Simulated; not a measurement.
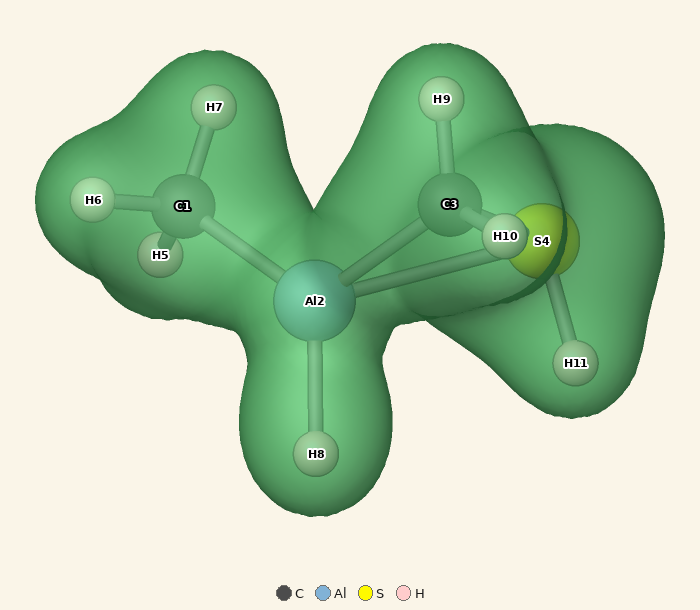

Figure. C$_{2}$H$_{7}$AlS. Isosurface of the electron density at 0.2 e/Å³ (green), seen at a tilt.

Geometry: PBE0-D4/def2-TZVP.

Computed with an electronic-structure code, RKS PBE0-D4/def2-TZVPP.

```xyz
11

C    -0.9736    1.5635   -0.4974
Al   -0.6254   -0.2333    0.1826
C     1.1523   -0.6741    0.8794
S     1.3736   -1.3305   -0.8432
H    -1.5943    1.5424   -1.3974
H    -1.5100    2.1628    0.2463
H    -0.0500    2.0967   -0.7392
H    -1.7235   -1.3783    0.2937
H     1.8691    0.1444    0.9543
H     1.4013   -1.4459    1.6030
H     0.7459   -2.5047   -0.6614
```

How is the density connected at this value?

Answer. At this value the surface is in one piece. It bridges the sampled C–S (1.86 Å), C–Al (1.95 Å), Al–S (2.50 Å) and C–H (1.09 Å) contacts, where the density stays above the isovalue. On the grid the lowest density along these lines, outside the cores, is 1.1 e/Å³ (C–S, 1.86 Å), 0.61 e/Å³ (C–Al, 1.95 Å), 0.26 e/Å³ (Al–S, 2.50 Å) and 1.9 e/Å³ (C–H, 1.09 Å).

The PBE0-D4/def2-TZVPP single point behind this (11 atoms in its input) took 5 s (wall time) on 2 threads of Arm Neoverse V1. Launch command: `dft run in.yaml --threads 2 --pin off --events-out ev --progress --plain --max-ram 4352MiB`. The host was shared, and the program was a development build.
